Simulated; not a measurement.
# Density of states of amorphous 79SiO₂-21P₂O₅ (mol %)

Amorphous 79SiO₂-21P₂O₅ (mol %). The cell has 108 atoms. It was melted and quenched with a classical force field, then relaxed with the functional used here. Computed with PBE (a plane-wave cutoff of 420 eV and the Γ point alone). The curves show what each element contributes.

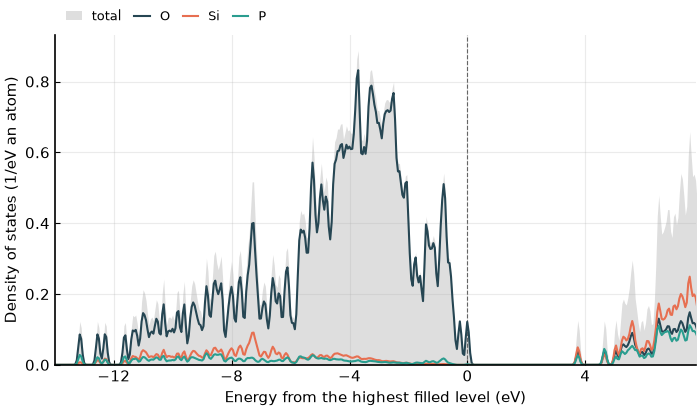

The gap between the highest filled and the lowest empty level is 3.8 eV. Only the Γ point was run; other k-points may narrow this a little. The uppermost 1.5 eV of filled states are almost all O p. Above the gap the curves fall short of the total, since atomic orbitals describe the empty states only in part. The lone peak at 3.8 eV is a single level: the Γ point catches only the bottom of that band, and more k-points would fill the empty stretch above it. PBE as a rule gives too small a gap. Another cell of the same composition would give somewhat different levels, above all at the edges of the gap, where single levels can stand apart from the rest.

Measured cost: 25 s on 4 threads of Arm Neoverse V2, shared host (SCF and DOS, PBE, Si11P6O37, 108 atoms, k-mesh 1×1×1, cutoff 420 eV).
